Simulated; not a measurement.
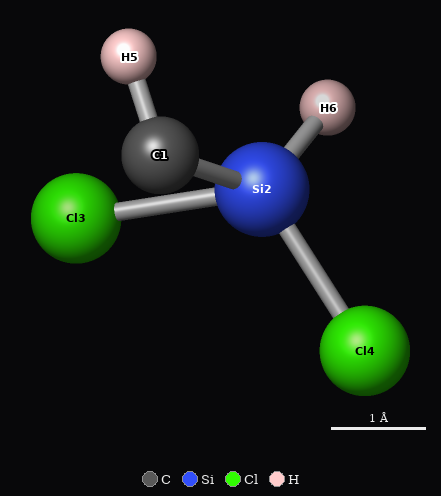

Fig. 1: The structure (ball-and-stick view, seen at a tilt; atoms are numbered from 1 in the order of the input). Bond lengths as drawn: Cl–Si 2.06 to 2.13 Å, C–H 1.11 Å, C–Si 1.83 Å and H–Si 1.48 Å.

**Run report: CH₂Cl₂Si, single-point calculation**

CH₂Cl₂Si, computed with BLYP/def2-SVP, RKS.

The geometry was optimised with B3LYP/def2-SVP.

**The program's output**
```
Functional definition: BLYP
  name "BLYP"
  parameter beta = 0.0042
  parameter a = 0.04918
  parameter b = 0.132
  parameter c = 0.2533
  parameter d = 0.349
  exchange = b88_x(beta = beta)
  correlation = lyp_c(a = a, b = b, c = c, d = d)
860 factors; their error is unknown
mean field evaluation 1: about -33970.1027 eV, gradient 5.6e1 eV
mean field evaluation 2: about -33914.4903 eV, gradient 1.0e2 eV
mean field evaluation 4: about -33978.2896 eV, gradient 1.3e1 eV
mean field evaluation 8: about -33978.8338 eV, gradient 1.8e-1 eV
mean field evaluation 16: about -33978.7689 eV, gradient 1.8e-4 eV
mean field -33978.76890048 eV, -1248.6967254559 hartree, gradient 2.3e-5 eV, S^2 0.000000; 0 other end points of the search recorded, 0 dependent functions left out
reference -33978.76919358 eV, -1248.6967362272 hartree; 28, 28 occupied and 50, 50 virtual orbitals, 860 factors
Total energy: -33978.76919358 eV, -1248.6967362272 hartree
```

The run was set up as follows.

**Input file**
```yaml
crystal:
  periodic: [false, false, false]
  atoms:
    - {symbol: C, position_ang: [-0.697835, 0.824148, 0.022482]}
    - {symbol: Si, position_ang: [0.344306, -0.657976, 0.281241]}
    - {symbol: Cl, position_ang: [1.186871, 0.362059, -1.392720]}
    - {symbol: Cl, position_ang: [-0.511424, -2.462346, -0.205433]}
    - {symbol: H, position_ang: [-0.247040, 1.693445, 0.550326]}
    - {symbol: H, position_ang: [1.434223, -0.954529, 1.243704]}
basis:
  gaussian: {orbitals: def2-SVP}
hamiltonian: {xc: {name: BLYP}}
```

Command:
```bash
dft run input.yaml --threads 1 --pin off --max-ram 3480MiB --events-out events.jsonl --progress --plain --runs-dir runs
```

**Results in brief**

- outcome: converged
- total energy: −1248.696736 hartree
- basis functions: 78
- SCF solution under orbital rotations: stable
- hardware: 1 thread of Intel Xeon @ 2.90GHz (Ice Lake), 32 GiB of memory available, shared host
- wall time: 2.4 s
- peak memory: 0.12 GiB
